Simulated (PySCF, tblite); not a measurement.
# C₃H₅ClO₂: Lewis adducts

What do calculations give for the Lewis adducts of C₃H₅ClO₂ (`O=C(O)CCCl`)?

Programs: tblite 0.8.0 and PySCF 2.14.0, with routines of our own; each step states its level. All values are computed. Atoms count from 0.

### Step 1. The starting structure

11 atoms, charge 0, multiplicity 1; geometry from: start built from the parent or by distance geometry.

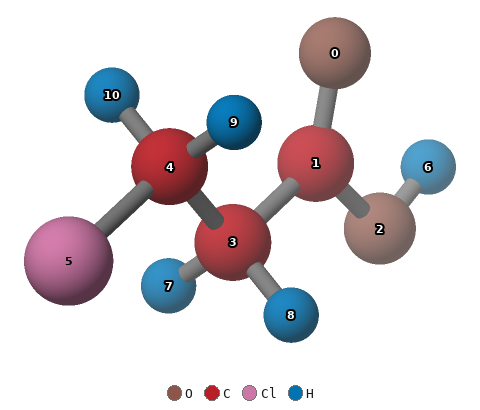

The starting geometry (oxygen brown, carbon red, chlorine pink, hydrogen blue).

### Step 2. Geometry optimisation with GFN2-xTB

What the job is given:

```
{"job": {"kind": "relax", "xc": "GFN2-xTB", "basis": "xTB"}, "charge": 0, "multiplicity": 1}
O      1.534800     1.074100     0.287800
C      1.117400    -0.007100    -0.092400
O      2.020000    -0.973500    -0.449000
C     -0.293700    -0.475600    -0.176100
C     -1.238100     0.608900     0.296200
Cl    -2.934300     0.055200     0.176600
H      2.883600    -0.539900    -0.365600
H     -0.485900    -0.768000    -1.187500
H     -0.393100    -1.374500     0.489700
H     -1.053900     0.910400     1.325600
H     -1.146000     1.495300    -0.357200
```

Command:

```sh
$ OMP_NUM_THREADS=1 python redox_run.py task.json out
```

This one command runs all jobs of the session in turn.

The log of the run:

```text
step      E/eV     max force
  0    -589.38288    1.935
  1    -589.44037    1.793
  2    -589.45938    0.824
  3    -589.46794    0.330
  4    -589.47409    0.278
  5    -589.48042    0.273
  6    -589.48334    0.213
  7    -589.48536    0.142
  8    -589.48625    0.087
  9    -589.48653    0.046
 10    -589.48666    0.037
 11    -589.48680    0.040
 12    -589.48695    0.042
 13    -589.48706    0.029
 14    -589.48714    0.028
 15    -589.48723    0.030
 16    -589.48732    0.034
 17    -589.48739    0.029
 18    -589.48744    0.020
 19    -589.48748    0.023
 20    -589.48754    0.035
 21    -589.48761    0.035
 22    -589.48767    0.024
 23    -589.48771    0.015
 24    -589.48773    0.015
 25    -589.48775    0.009
```

Step by step:

```
step  energy from step 0 (eV)  largest force (eV/Å)
   0                   0.0000                1.9349
   1                  -0.0575                1.7927
   2                  -0.0765                0.8238
   3                  -0.0851                0.3304
   4                  -0.0912                0.2780
   5                  -0.0975                0.2727
   6                  -0.1005                0.2131
   7                  -0.1025                0.1421
   8                  -0.1034                0.0874
   9                  -0.1037                0.0465
  10                  -0.1038                0.0375
  11                  -0.1039                0.0402
  12                  -0.1041                0.0424
  13                  -0.1042                0.0291
  14                  -0.1043                0.0277
  15                  -0.1043                0.0299
  16                  -0.1044                0.0344
  17                  -0.1045                0.0294
  18                  -0.1046                0.0200
  19                  -0.1046                0.0234
  20                  -0.1047                0.0349
  21                  -0.1047                0.0346
  22                  -0.1048                0.0239
  23                  -0.1048                0.0147
  24                  -0.1049                0.0148
  25                  -0.1049                0.0094
```

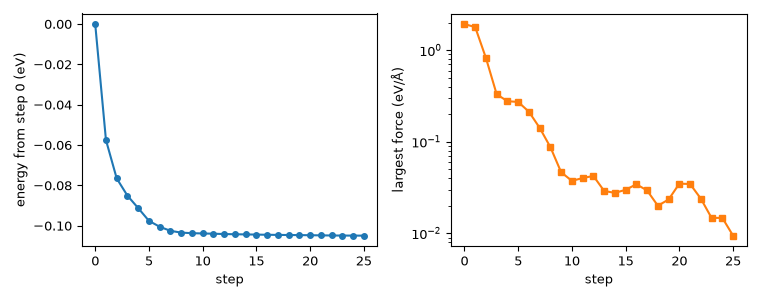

Energy and largest force along the relaxation.

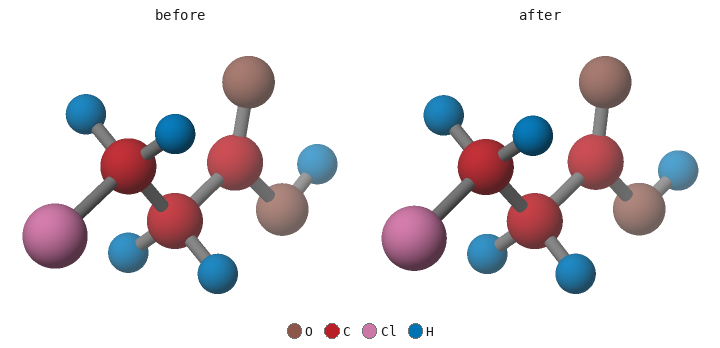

The geometry before (left) and after (right).

Distances of close pairs at the start and the end, largest changes first:

| bond | before (Å) | after (Å) | change (Å) |
| --- | --- | --- | --- |
| C1–O2 | 1.370 | 1.336 | -0.033 |
| C3–H8 | 1.123 | 1.092 | -0.031 |
| C3–H7 | 1.070 | 1.092 | +0.022 |
| C1–C3 | 1.489 | 1.511 | +0.022 |
| O0–C1 | 1.220 | 1.200 | -0.020 |
| C4–H10 | 1.105 | 1.089 | -0.016 |
| C4–Cl5 | 1.788 | 1.782 | -0.007 |
| C3–C4 | 1.514 | 1.519 | +0.006 |

The next job starts from the end point, and lists it.

### Step 3. Vibrational analysis with GFN2-xTB

What the job is given:

```
{"job": {"kind": "ir", "xc": "GFN2-xTB", "basis": "xTB"}, "charge": 0, "multiplicity": 1}
O      1.503550     1.099027     0.290290
C      1.148544     0.010539    -0.068772
O      2.002246    -0.944262    -0.450427
C     -0.282754    -0.466908    -0.153505
C     -1.248203     0.620304     0.286661
Cl    -2.927570     0.035775     0.173756
H      2.918154    -0.628326    -0.392187
H     -0.481520    -0.771905    -1.183311
H     -0.384273    -1.355798     0.472597
H     -1.071576     0.906484     1.322859
H     -1.165748     1.500412    -0.349887
```

The log of the run:

```text
mode    cm-1     km/mol
  1      37.6      2.71
  2      72.1      1.52
  3     144.2      4.49
  4     265.6      2.17
  5     426.7     17.12
  6     515.1     21.44
  7     600.4     33.20
  8     654.3    169.55
  9     753.9     15.00
 10     782.4     28.72
 11     906.4     15.58
 12     982.8     10.95
 13    1083.9      9.32
 14    1091.1      4.79
 15    1124.7    279.96
 16    1202.3     23.52
 17    1220.7      1.63
 18    1235.9     42.59
 19    1310.4    183.40
 20    1430.5     23.76
 21    1444.6      0.01
 22    1799.8    460.94
 23    2974.3      0.66
 24    2988.1      2.81
 25    2998.0      2.11
 26    3001.3      2.20
 27    3442.3     36.49
ZPE 206.293  H(298)-E 226.641  G(298)-E 123.571 kJ/mol  S 345.70 J/(mol K)
```

Which atoms move in the most intense modes:

```
cm⁻¹  km/mol                                atoms
 600    33.2   O0 32 %, O2 20 %, C3 14 %, H6 12 %
 654   169.6            H6 64 %, O2 12 %, C1 11 %
 782    28.7  H10 22 %, H9 22 %, H8 16 %, H7 16 %
1125   280.0            O2 36 %, H6 24 %, C1 19 %
1236    42.6  H9 26 %, H10 24 %, C1 23 %, C4 11 %
1310   183.4   C3 30 %, H7 19 %, H8 19 %, C1 15 %
1800   460.9                     C1 63 %, O0 35 %
3442    36.5                              H6 94 %
```

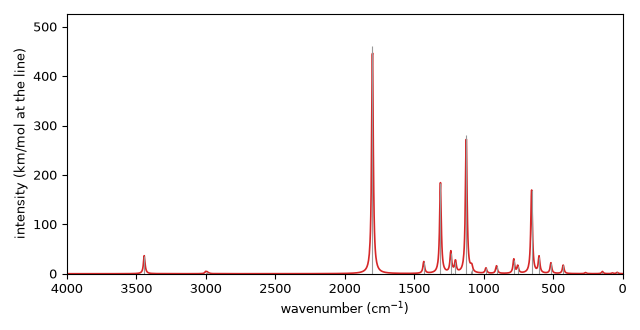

The infrared spectrum from these modes, unscaled. Lines are broadened to a width of 14 cm⁻¹ (Lorentzian).

### Step 4. Optimising the geometry at PBE0-D3(BJ)/ma-def2-SVP

The job, as its differences from that of step 3:

```diff
@@ -1,2 +1,2 @@
-{"job": {"kind": "ir", "xc": "GFN2-xTB", "basis": "xTB"}, "charge": 0, "multiplicity": 1}
+{"job": {"xc": "PBE0", "basis": "ma-def2-SVP", "d3": "d3bj", "grid": 1, "kind": "geom"}, "charge": 0, "multiplicity": 1}
 O      1.503550     1.099027     0.290290
```

The log of the run:

```text
step   0  E = -727.23471138  max force = 0.013199
step   1  E = -727.23533098  max force = 0.002345
step   2  E = -727.23532719  max force = 0.000363
step   3  E = -727.23534777  max force = 0.000653
step   4  E = -727.23535154  max force = 0.000064
optimisation converged
```

It took 28 s on 1 thread of Arm Neoverse V1, shared host; peak memory 0.54 GiB.

Relaxation path:

```csv
step,energy from step 0 (eV),largest force component (eV/Å)
0,0.0000,0.6787
1,-0.0169,0.1206
2,-0.0168,0.0187
3,-0.0173,0.0336
4,-0.0174,0.0033
```

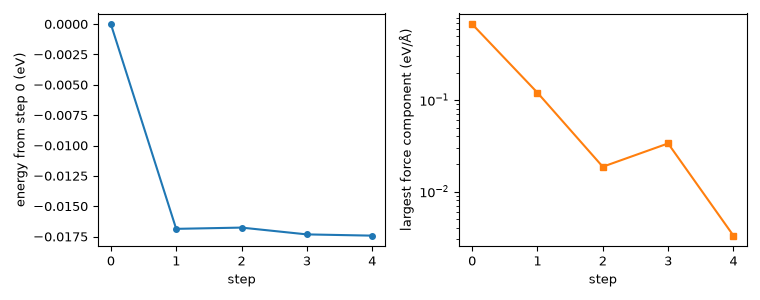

Energy and force, step by step.

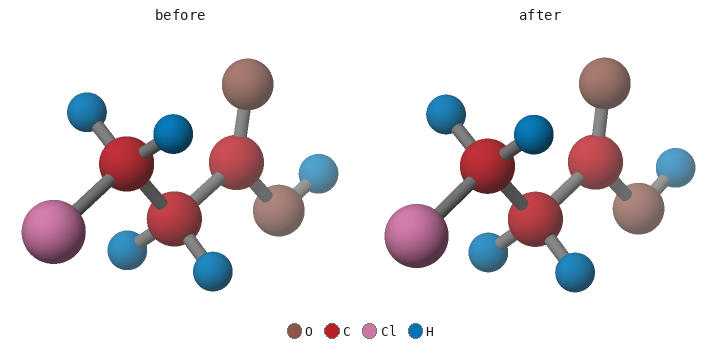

Before and after, at one scale.

Close pairs (by a distance rule), those that changed most:

```
  bond  before (Å)  after (Å)  change (Å)
 C3–H8       1.092      1.102      +0.010
 C3–H7       1.092      1.102      +0.010
C4–H10       1.089      1.097      +0.008
 C4–H9       1.089      1.097      +0.008
C4–Cl5       1.782      1.789      +0.008
 C3–C4       1.519      1.512      -0.007
 C1–C3       1.511      1.504      -0.007
 O0–C1       1.200      1.204      +0.004
```

The end geometry stands in the next job.

```
                         at the end point                value
  point group (found at 0.08 Å tolerance)                   Cs
rotational constants (GHz, main isotopes)  9.346, 1.175, 1.058
                        dipole moment (D)                 2.02
```

### Step 5. Harmonic vibrations (C₃H₅ClO₂): PBE0-D3(BJ)/ma-def2-SVP

What the job is given:

```
{"job": {"xc": "PBE0", "basis": "ma-def2-SVP", "d3": "d3bj", "grid": 2, "kind": "hessian"}, "charge": 0, "multiplicity": 1}
O      1.481413     1.127791     0.258258
C      1.146941     0.023482    -0.086798
O      2.022507    -0.913993    -0.468064
C     -0.271722    -0.472974    -0.146920
C     -1.253506     0.588370     0.295515
Cl    -2.930340    -0.030481     0.213049
H      2.908506    -0.525738    -0.406600
H     -0.480239    -0.803373    -1.177449
H     -0.352673    -1.376765     0.478237
H     -1.071431     0.899726     1.331552
H     -1.201345     1.478193    -0.343929
```

The log of the run:

```text
coarse grid: 10160 points
cycle   1  E = -726.9969836197  dE =  8.398e-01  |g| = 8.558e-01  |ddm| = 4.015e+00
cycle   2  E = -726.6826164930  dE =  3.144e-01  |g| = 1.547e+00  |ddm| = 2.825e+00
cycle   3  E = -727.1292770024  dE = -4.467e-01  |g| = 2.542e-01  |ddm| = 1.994e+00
cycle   4  E = -727.1410690891  dE = -1.179e-02  |g| = 7.248e-02  |ddm| = 3.003e-01
cycle   5  E = -727.1419773660  dE = -9.083e-04  |g| = 1.751e-02  |ddm| = 7.264e-02
cycle   6  E = -727.1420473846  dE = -7.002e-05  |g| = 3.910e-03  |ddm| = 2.339e-02
cycle   7  E = -727.1420507057  dE = -3.321e-06  |g| = 9.520e-04  |ddm| = 6.335e-03
final grid: 94648 points
cycle   8  E = -727.2353002888  dE = -1.314e-05  |g| = 1.092e-02  |ddm| = 4.950e-02
cycle   9  E = -727.2352574895  dE =  4.280e-05  |g| = 1.843e-02  |ddm| = 2.860e-02
cycle  10  E = -727.2353234701  dE = -6.598e-05  |g| = 2.236e-03  |ddm| = 1.978e-02
cycle  11  E = -727.2353244497  dE = -9.796e-07  |g| = 3.366e-04  |ddm| = 2.276e-03
cycle  12  E = -727.2353244723  dE = -2.263e-08  |g| = 6.928e-05  |ddm| = 5.622e-04
cycle  13  E = -727.2353244733  dE = -1.030e-09  |g| = 2.324e-05  |ddm| = 1.249e-04
cycle  14  E = -727.2353244735  dE = -1.219e-10  |g| = 5.293e-06  |ddm| = 6.082e-05
cycle  15  E = -727.2353244735  dE = -7.276e-12  |g| = 1.648e-06  |ddm| = 9.329e-06
converged SCF energy = -727.2353244735

mode    cm-1
  1      58.5
  2      93.7
  3     158.9
  4     285.2
  5     454.2
  6     529.9
  7     633.0
  8     663.6
  9     787.3
 10     787.6
 11     914.3
 12    1015.5
 13    1104.2
 14    1153.7
 15    1178.2
 16    1252.3
 17    1286.6
 18    1327.0
 19    1430.5
 20    1436.8
 21    1471.0
 22    1871.5
 23    3086.5
 24    3129.6
 25    3138.6
 26    3203.5
 27    3808.4
ZPE 216.884  H(298)-E 236.601  G(298)-E 134.910 kJ/mol  S 341.07 J/(mol K)
```

It took 4.2 min on 1 thread of Arm Neoverse V1, shared host; peak memory 1.9 GiB.

Zero-point energy 216.88 kJ/mol (xTB gave 206.29).

### Step 6. Single point (C3H5ClO2): wB97X-D3(BJ)/ma-def2-TZVP

Geometry: PBE0-D3(BJ)/ma-def2-SVP.

The job, as its differences from that of step 5:

```diff
@@ -1,2 +1,2 @@
-{"job": {"xc": "PBE0", "basis": "ma-def2-SVP", "d3": "d3bj", "grid": 2, "kind": "hessian"}, "charge": 0, "multiplicity": 1}
+{"job": {"kind": "sp", "xc": "wB97X", "basis": "ma-def2-TZVP", "d3": "d3bj", "grid": 2}, "charge": 0, "multiplicity": 1}
 O      1.481413     1.127791     0.258258
```

The log of the run:

```text
coarse grid: 10160 points
cycle   1  E = -728.0288487030  dE =  1.062e+00  |g| = 9.814e-01  |ddm| = 2.405e+00
cycle   2  E = -727.9608162216  dE =  6.803e-02  |g| = 1.249e+00  |ddm| = 1.440e+00
cycle   3  E = -728.2199836992  dE = -2.592e-01  |g| = 1.264e-01  |ddm| = 7.884e-01
cycle   4  E = -728.2222572470  dE = -2.274e-03  |g| = 6.762e-02  |ddm| = 1.160e-01
cycle   5  E = -728.2230694915  dE = -8.122e-04  |g| = 1.069e-02  |ddm| = 5.769e-02
cycle   6  E = -728.2231046910  dE = -3.520e-05  |g| = 3.973e-03  |ddm| = 2.090e-02
cycle   7  E = -728.2231097581  dE = -5.067e-06  |g| = 1.242e-03  |ddm| = 8.464e-03
final grid: 94648 points
cycle   8  E = -728.2151159631  dE = -5.141e-05  |g| = 6.989e-03  |ddm| = 5.349e-02
cycle   9  E = -728.2151162454  dE = -2.823e-07  |g| = 6.157e-03  |ddm| = 8.003e-03
cycle  10  E = -728.2151216417  dE = -5.396e-06  |g| = 1.222e-03  |ddm| = 3.881e-03
cycle  11  E = -728.2151218668  dE = -2.251e-07  |g| = 3.116e-04  |ddm| = 8.266e-04
cycle  12  E = -728.2151218832  dE = -1.644e-08  |g| = 1.230e-04  |ddm| = 3.553e-04
cycle  13  E = -728.2151218866  dE = -3.345e-09  |g| = 2.522e-05  |ddm| = 1.485e-04
converged SCF energy = -728.2151218866
```

It took 12 s on 1 thread of Arm Neoverse V1, shared host; peak memory 1 GiB.

### Step 7. Relaxing the molecule with GFN2-xTB

This step treats C3H6ClO2−, `[O-][C@H](O)CCCl`.

What the job is given:

```
{"job": {"kind": "relax", "xc": "GFN2-xTB", "basis": "xTB"}, "charge": -1, "multiplicity": 1}
O      1.497700     1.121700     0.253000
C      1.136200     0.032100    -0.109800
O      2.040000    -0.921600    -0.464900
C     -0.274200    -0.458400    -0.167500
C     -1.256700     0.584500     0.306900
Cl    -2.941300    -0.032200     0.204300
H      2.908900    -0.519900    -0.417600
H     -0.468800    -0.794400    -1.172400
H     -0.343700    -1.383600     0.477000
H     -1.080800     0.897000     1.336900
H     -1.208300     1.474200    -0.350800
H      1.462300    -0.221000     0.939800
```

The log of the run:

```text
step      E/eV     max force
  0    -603.90485   15.470
  1    -606.70217    6.247
  2    -607.53654    3.157
  3    -608.04664    1.563
  4    -608.14231    1.338
  5    -608.26204    0.628
  6    -608.28525    0.438
  7    -608.29768    0.336
  8    -608.30991    0.425
  9    -608.32798    0.575
 10    -608.34233    0.462
 11    -608.35225    0.268
 12    -608.35912    0.268
 13    -608.36444    0.242
 14    -608.36950    0.246
 15    -608.37441    0.190
 16    -608.37889    0.219
 17    -608.38377    0.197
 18    -608.39051    0.268
 19    -608.39958    0.289
 20    -608.40912    0.284
 21    -608.40416    1.123
 22    -608.42196    0.383
 23    -608.42740    0.217
 24    -608.43412    0.330
 25    -608.43771    0.296
 26    -608.44109    0.192
 27    -608.44406    0.144
 28    -608.44658    0.105
 29    -608.44773    0.288
 30    -608.44982    0.137
 31    -608.45125    0.110
 32    -608.45487    0.220
 33    -608.45574    0.118
 34    -608.45722    0.094
 35    -608.45808    0.067
 36    -608.45891    0.062
 37    -608.46030    0.116
 38    -608.46125    0.175
 39    -608.46309    0.123
 40    -608.46387    0.088
 41    -608.46484    0.085
 42    -608.46539    0.074
 43    -608.46591    0.057
 44    -608.46644    0.074
 45    -608.46725    0.074
 46    -608.46805    0.074
 47    -608.46869    0.072
 48    -608.46914    0.061
 49    -608.46946    0.068
 50    -608.46981    0.077
 51    -608.47025    0.083
 52    -608.47065    0.053
 53    -608.47087    0.066
 54    -608.47101    0.036
 55    -608.47112    0.032
 56    -608.47130    0.035
 57    -608.47142    0.043
 58    -608.47159    0.035
 59    -608.47169    0.025
 60    -608.47177    0.018
 61    -608.47182    0.022
 62    -608.47186    0.020
 63    -608.47190    0.018
 64    -608.47195    0.020
 65    -608.47201    0.026
 66    -608.47209    0.031
 67    -608.47218    0.031
 68    -608.47228    0.030
 69    -608.47237    0.021
 70    -608.47245    0.024
 71    -608.47251    0.025
 72    -608.47257    0.029
 73    -608.47261    0.026
 74    -608.47264    0.018
 75    -608.47266    0.010
```

Hardware: 1 thread of Arm Neoverse V1, shared host.

Relaxation path: (not every step is listed)

| step | energy from step 0 (eV) | largest force (eV/Å) |
| --- | --- | --- |
| 0 | 0.0000 | 15.4703 |
| 1 | -2.7973 | 6.2471 |
| 2 | -3.6317 | 3.1570 |
| 3 | -4.1418 | 1.5629 |
| 4 | -4.2375 | 1.3376 |
| 5 | -4.3572 | 0.6280 |
| 6 | -4.3804 | 0.4375 |
| 7 | -4.3928 | 0.3355 |
| 8 | -4.4051 | 0.4254 |
| 14 | -4.4647 | 0.2456 |
| 20 | -4.5043 | 0.2836 |
| 26 | -4.5362 | 0.1919 |
| 32 | -4.5500 | 0.2196 |
| 38 | -4.5564 | 0.1754 |
| 44 | -4.5616 | 0.0742 |
| 50 | -4.5650 | 0.0771 |
| 56 | -4.5665 | 0.0352 |
| 62 | -4.5670 | 0.0201 |
| 68 | -4.5674 | 0.0299 |
| 70 | -4.5676 | 0.0244 |
| 71 | -4.5677 | 0.0249 |
| 72 | -4.5677 | 0.0292 |
| 73 | -4.5678 | 0.0259 |
| 74 | -4.5678 | 0.0179 |
| 75 | -4.5678 | 0.0095 |

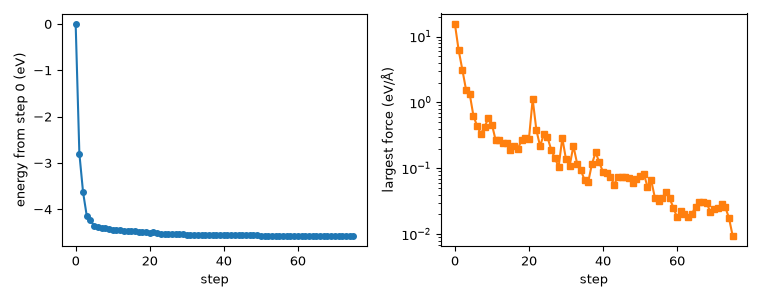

Energy and force, step by step.

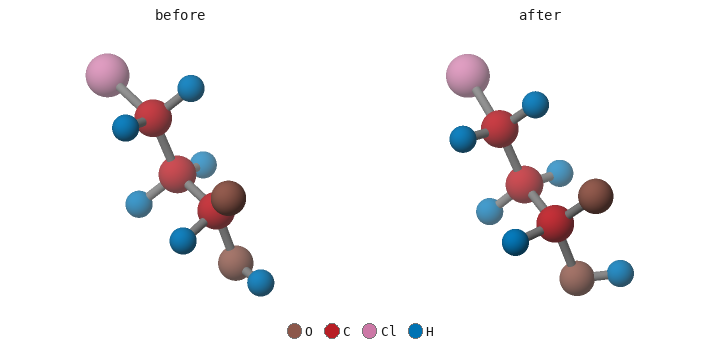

The geometry before (left) and after (right).

Close pairs (by a distance rule), those that changed most:

| bond | before (Å) | after (Å) | change (Å) |
| --- | --- | --- | --- |
| C1–O2 | 1.361 | 1.482 | +0.121 |
| C1–C3 | 1.494 | 1.612 | +0.118 |
| O0–C1 | 1.204 | 1.271 | +0.067 |
| C3–H8 | 1.130 | 1.091 | -0.039 |
| C3–C4 | 1.509 | 1.491 | -0.019 |
| C4–H10 | 1.107 | 1.089 | -0.018 |
| C3–H7 | 1.077 | 1.091 | +0.014 |
| C1–H11 | 1.128 | 1.139 | +0.011 |

The next job starts from the end point, and lists it.

### Step 8. Harmonic vibrations with GFN2-xTB

What the job is given:

```
{"job": {"kind": "ir", "xc": "GFN2-xTB", "basis": "xTB"}, "charge": -1, "multiplicity": 1}
O      1.485342     1.221011    -0.243333
C      1.229458     0.073677     0.241196
O      2.143223    -0.995828    -0.224033
C     -0.233244    -0.503158    -0.115910
C     -1.220334     0.509533     0.355846
Cl    -2.931178     0.106390    -0.064709
H      2.572937    -0.590635    -0.985838
H     -0.282180    -0.622209    -1.199521
H     -0.363255    -1.473527     0.365516
H     -1.214628     0.609387     1.441554
H     -1.018427     1.473670    -0.109441
H      1.303530    -0.029751     1.373374
```

The log of the run:

```text
mode    cm-1     km/mol
  1      69.6      2.54
  2     104.5      8.11
  3     138.3      6.63
  4     228.9      8.99
  5     249.4     77.22
  6     381.5     17.71
  7     489.9     13.36
  8     544.8     14.82
  9     651.8    131.81
 10     776.8    225.39
 11     800.1    201.16
 12     834.3    136.87
 13     985.1     81.54
 14    1086.0     15.15
 15    1094.6     74.12
 16    1122.5      5.62
 17    1194.9      7.80
 18    1225.8     80.26
 19    1246.6     69.92
 20    1291.0     90.32
 21    1333.5     32.00
 22    1415.8    501.76
 23    1441.0     11.61
 24    1483.1      0.88
 25    2358.3    469.24
 26    2967.4     50.00
 27    2977.1      6.99
 28    2985.5     62.95
 29    2999.5     10.00
 30    3554.2      5.88
ZPE 227.482  H(298)-E 249.231  G(298)-E 143.745 kJ/mol  S 353.80 J/(mol K)
```

Hardware: 1 thread of Arm Neoverse V1, shared host.

The strongest bands and the atoms that carry them (share of the mass-weighted mode):

| cm⁻¹ | km/mol | atoms |
| --- | --- | --- |
| 652 | 131.8 | C4 66 %, Cl5 14 % |
| 777 | 225.4 | C1 28 %, C3 22 %, H8 16 % |
| 800 | 201.2 | C1 31 %, H9 16 %, H10 14 % |
| 834 | 136.9 | C1 39 %, C3 17 %, O2 15 % |
| 985 | 81.5 | C3 17 %, H8 17 %, H7 15 %, C1 15 % |
| 1291 | 90.3 | H11 80 % |
| 1416 | 501.8 | C1 51 %, O0 19 %, H11 15 % |
| 2358 | 469.2 | H11 95 % |

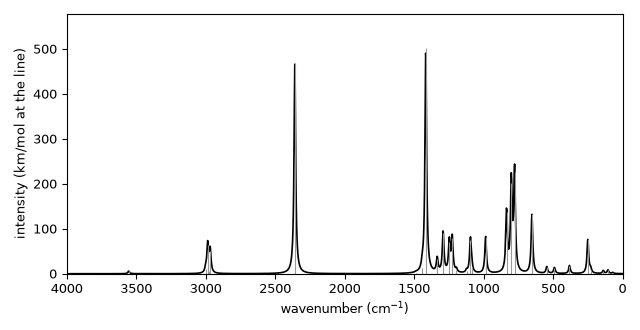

The infrared spectrum from these modes, unscaled. Lines are broadened to a width of 14 cm⁻¹ (Lorentzian).

(Part 1 of 4 ends here.)
